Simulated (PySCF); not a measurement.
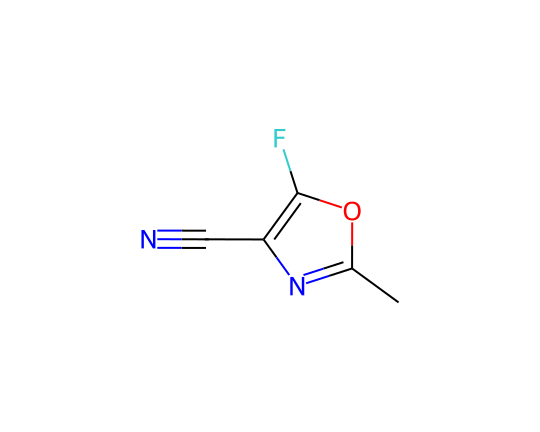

A structural formula.

Transcribe the drawing into SMILES.

Cc1nc(C#N)c(F)o1

Give the formula, hydrogens included.

C5H3FN2O.

An optimisation with GFN2-xTB gave a structure of which point group?

Cs.

More results for the same structure follow; atom numbers are the same in all pictures, views and colours differ. Computed geometry: GFN2-xTB optimisation. No frequency run is at hand to confirm it as a minimum.

Geometry

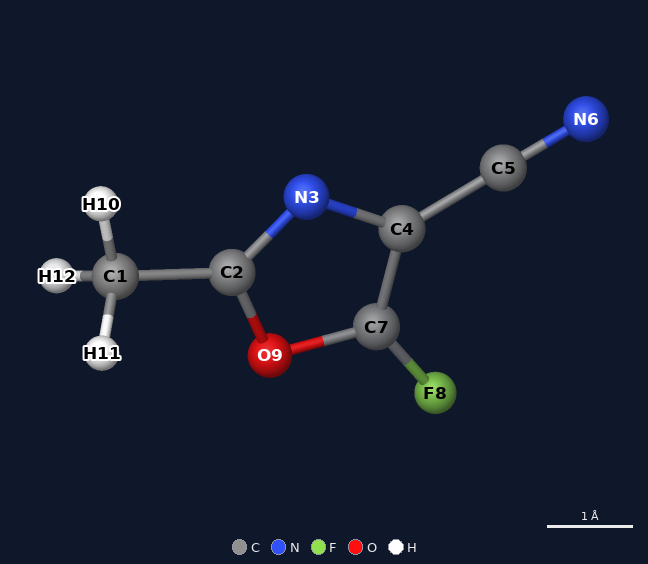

Numbered structure. No frequency run is at hand to confirm it as a minimum.

How are the neighbours of atom 9 arranged?

O9 has 2 neighbours (C2 at 1.36, C7 at 1.34 Å); the arrangement is bent.

How are the neighbours of atom 4 arranged?

C4 has 3 neighbours (N3 at 1.38, C5 at 1.41, C7 at 1.37 Å); the arrangement is trigonal planar.

Describe the coordination of atom 7.

C7 has 3 neighbours (C4 at 1.37, F8 at 1.32, O9 at 1.34 Å); the arrangement is trigonal planar.

How are the neighbours of atom 3 arranged?

N3 has 2 neighbours (C2 at 1.29, C4 at 1.38 Å); the arrangement is bent.

Which bond is the longest?

C1–C2, 1.476 Å.

What is the dihedral angle C1–C2–N3–C4?

180° in size, that is anti.

Electronic properties

No frequency run is at hand to confirm it as a minimum. Method: CAM-B3LYP/def2-SVPD, gas phase (PySCF 2.14.0). Excitations: vertical, linear response.

What is the lowest vertical singlet excitation?

6.07 eV.

What is the HOMO energy (Kohn–Sham orbital)?

−9.04 eV.

Estimate the brightest of the 8 lowest singlets.

6.68 eV.

Give the LUMO energy (Kohn–Sham orbital) at this level.

−0.15 eV.

Ring current

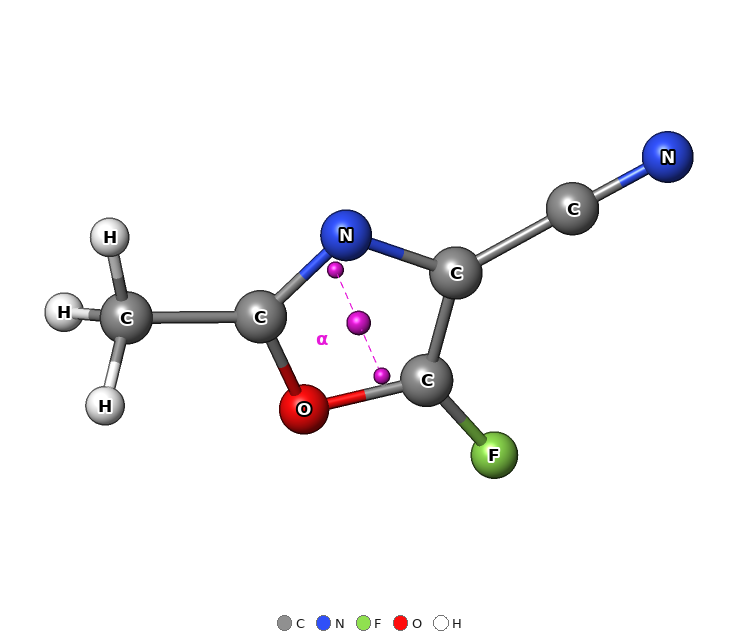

The small points mark where nucleus-independent chemical shifts (NICS) were computed: at the centre of each lettered ring and 1 Å above and below it. No frequency run is at hand to confirm it as a minimum. Method: GIAO PBE0/pcSseg-1 NMR shielding, non-relativistic, gas phase (PySCF 2.14.0).

Give NICS(0), NICS(1) and the out-of-plane component NICS(1)zz for each ring (means of the two sides).

```
ring  members  NICS(0)  NICS(1)  NICS(1)zz
   α     C3NO    −11.3     −8.9      −20.7
```

Values in ppm.

What do the values say about the ring currents?

Ring α: diatropic, as in an aromatic ring. NICS is one index among several.

NMR shielding

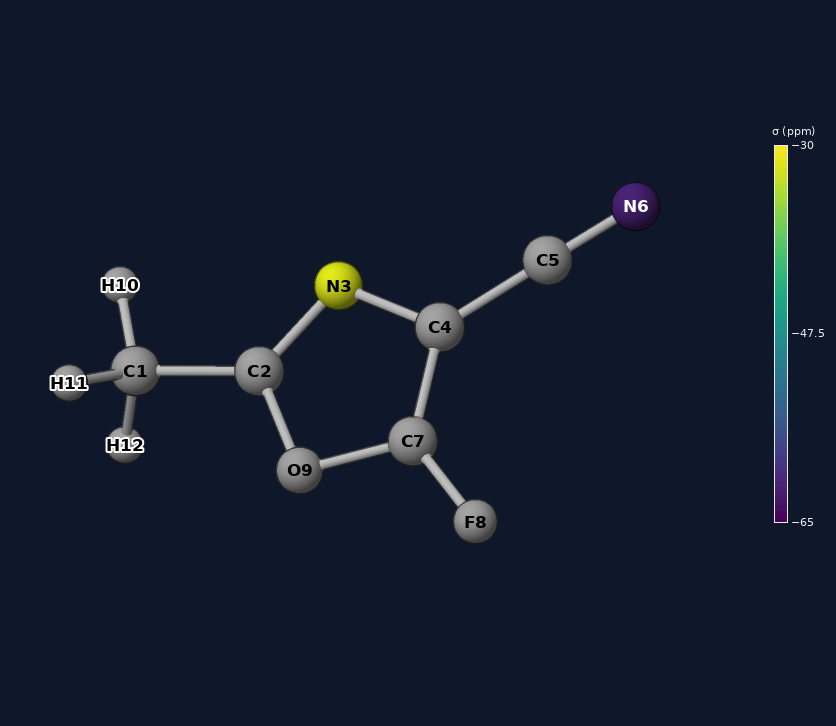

Atoms are coloured by their isotropic NMR shieldings (N only, the others grey). No frequency run is at hand to confirm it as a minimum. Level of theory: GIAO PBE0/pcSseg-1 NMR shielding, non-relativistic, gas phase (PySCF 2.14.0).

Give the isotropic NMR shieldings of the N atoms atom by atom.

| atom | σ (ppm) |
| --- | --- |
| N3 | −32.0 |
| N6 | −61.6 |

Wall time of the runs with 12 atoms in the input: PBE0/pcSseg-1 NMR shielding, 32 s; TDDFT CAM-B3LYP/def2-SVPD, 1.9 min. They ran on one thread of Intel Xeon at 2.7 GHz. Each time covers all that its run computed. The hosts were shared, so the times are rough.
